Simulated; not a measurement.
# How the atoms of TiO₂ vibrate

A single layer of TiO₂ with a hexagonal cell, 1.9 Å from its lowest to its highest nuclei; a = 2.934 Å in the plane. The arrows show how the atoms move in three of the vibrations at the zone centre; half a period later all arrows turn round. Modes computed with LDA by linear response.

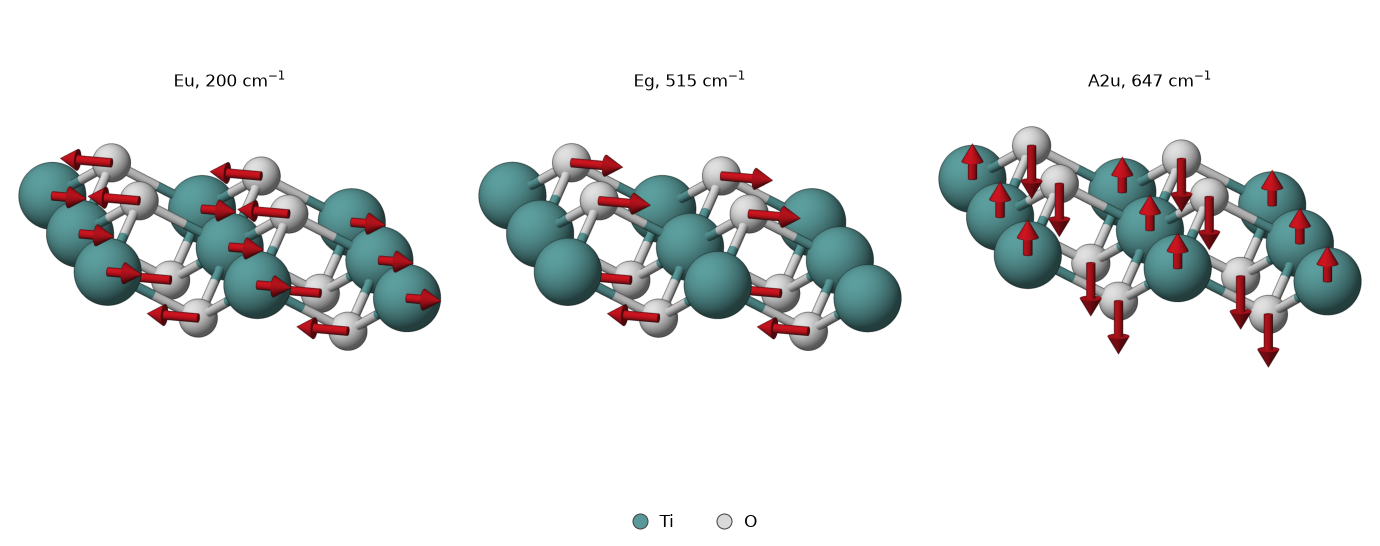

- The Eu mode at 200 cm⁻¹ is twofold, so the motion can also point elsewhere; in it O has 60 % of the kinetic energy. It absorbs infrared light.
- The Eg mode at 515 cm⁻¹ is twofold, so the motion can also point elsewhere; in it the Ti atom stays at rest and the O atoms move. It absorbs no infrared light.
- The A2u mode at 647 cm⁻¹: O has 60 % of the kinetic energy.

The run (DFPT phonons, LDA, TiO2, 3 atoms, k-mesh 9×9×1, cutoff 420 eV) took 57 s on 2 threads of Arm Neoverse V1, shared host.
